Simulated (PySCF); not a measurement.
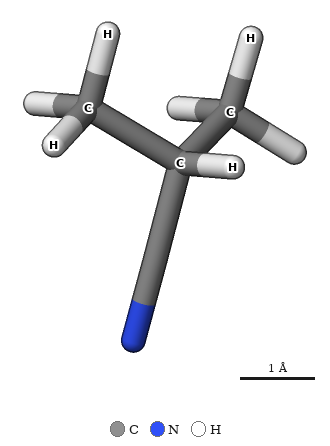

The structure (stick view, seen at a tilt). Bond lengths as drawn: C–C 1.45 to 1.53 Å, C–H 1.09 to 1.10 Å and C–N 1.14 Å.

# C₄H₇N: excited-state calculation

The run: excited-state calculation of C₄H₇N (isobutyronitrile), SMILES CC(C)C#N. Method and program: TDDFT PBE0/def2-SVPD, vertical, gas phase, core orbitals frozen in the response (PySCF 2.14.0).

The geometry comes from this level: GFN2-xTB.

**Output**
```
coarse grid: 9752 points
cycle   1  E = -210.8973388636  dE =  4.186e-01  |g| = 4.340e-01  |ddm| = 4.448e+00
cycle   2  E = -210.7880809800  dE =  1.093e-01  |g| = 8.387e-01  |ddm| = 1.547e+00
cycle   3  E = -210.9418204573  dE = -1.537e-01  |g| = 1.319e-01  |ddm| = 1.060e+00
cycle   4  E = -210.9458981441  dE = -4.078e-03  |g| = 3.053e-02  |ddm| = 1.673e-01
cycle   5  E = -210.9461110970  dE = -2.130e-04  |g| = 6.646e-03  |ddm| = 5.501e-02
cycle   6  E = -210.9461227593  dE = -1.166e-05  |g| = 8.823e-04  |ddm| = 1.499e-02
cycle   7  E = -210.9461229443  dE = -1.851e-07  |g| = 2.330e-04  |ddm| = 2.728e-03
final grid: 93432 points
cycle   8  E = -210.9755328984  dE = -2.564e-05  |g| = 6.243e-03  |ddm| = 7.564e-02
cycle   9  E = -210.9755314959  dE =  1.402e-06  |g| = 6.714e-03  |ddm| = 1.790e-02
cycle  10  E = -210.9755431398  dE = -1.164e-05  |g| = 5.472e-04  |ddm| = 8.595e-03
cycle  11  E = -210.9755431940  dE = -5.420e-08  |g| = 3.128e-04  |ddm| = 1.237e-03
cycle  12  E = -210.9755432133  dE = -1.928e-08  |g| = 8.891e-05  |ddm| = 3.986e-04
cycle  13  E = -210.9755432151  dE = -1.813e-09  |g| = 1.222e-05  |ddm| = 1.351e-04
cycle  14  E = -210.9755432152  dE = -3.394e-11  |g| = 2.389e-06  |ddm| = 3.352e-05
```

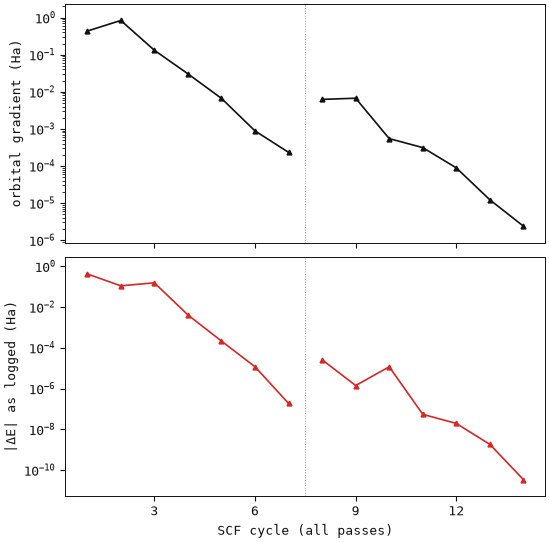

Convergence of the self-consistent field: orbital gradient and size of the energy change against the SCF cycle. The dotted line marks the change from a coarse to the final integration grid. The first 7 cycles use a coarse grid, the final grid takes over at cycle 8, and the field converges after 14 cycles in all.

```
converged SCF energy = -210.9755432152

Static polarisability (au): isotropic 51.844, principal 43.926 50.074 61.533

Singlet excitations
state   eV       nm        f      main configurations
  1   7.8719    157.5   0.00135   H-1->L 0.38, H-1->L+2 0.29, H->L+1 0.20
  2   8.1932    151.3   0.00270   H->L 0.45, H-1->L+1 0.30, H->L+2 0.14
  3   8.2221    150.8   0.01496   H->L+1 0.58, H-1->L 0.21, H->L+4 0.11
  4   8.7141    142.3   0.03575   H->L 0.46, H->L+2 0.36, H-1->L+1 0.11
  5   8.7999    140.9   0.02580   H-1->L+2 0.57, H-1->L 0.37
  6   9.1010    136.2   0.00716   H-2->L 0.79, H-2->L+2 0.16

Triplet excitations (Tamm-Dancoff, eV): 6.4842 7.0698
```

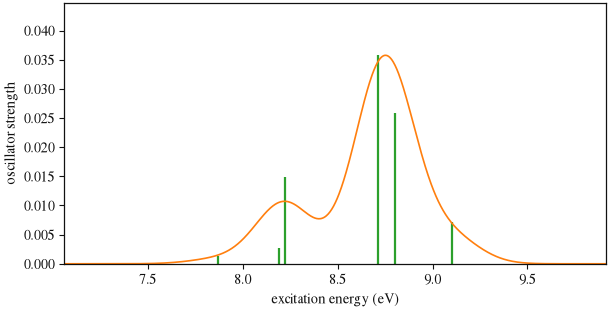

Computed excitations as sticks (degenerate states added up, dark ones marked on the axis), with a Gaussian envelope of 0.35 eV full width at half maximum, scaled to the tallest. Of the 6 states the lowest lies at 7.87 eV (f = 0.001); the strongest line is at 8.71 eV, or 142 nm (f = 0.036).

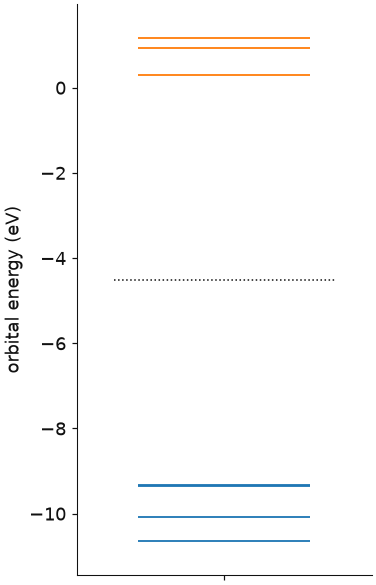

Orbital energies near the frontier; the dotted line parts filled from empty levels, and levels within 0.02 eV of each other stand side by side. Highest filled −9.32 eV, lowest empty 0.30 eV, 9.62 eV apart.

The run was set up as follows.

**The input**
```
{"job": {"kind": "uv", "xc": "PBE0", "basis": "def2-SVPD", "nstates": 6, "ntriplets": 2}, "charge": 0, "multiplicity": 1}
C      1.207800    -0.418331     0.443479
C      0.101704     0.201497    -0.415558
C     -1.243137    -0.497599    -0.195718
C     -0.028116     1.605706    -0.096260
N     -0.135062     2.712704     0.167676
H      1.328924    -1.468567     0.187458
H      0.953409    -0.344161     1.498810
H      2.154286     0.092620     0.280019
H      0.380903     0.130651    -1.474523
H     -1.538850    -0.428279     0.849008
H     -2.019131    -0.038957    -0.804579
H     -1.161530    -1.547971    -0.465838
```

The first line tells a small driver script what to run in PySCF; the rest is the geometry in Å.

Command:
```bash
OMP_NUM_THREADS=1 python <driver script> task.json out
```

**Summary**

```csv
quantity,value
outcome,converged
total energy,−210.975543 hartree
HOMO,−9.32 eV
LUMO,0.30 eV
dipole moment,4.12 D
mean polarisability,51.84 a.u.
lowest singlet excitation,7.87 eV
hardware,"1 CPU thread, shared host"
wall time,20 s
peak memory,0.66 GiB
```

Hardware: one thread of Arm Neoverse N1. The machine was shared with other jobs.
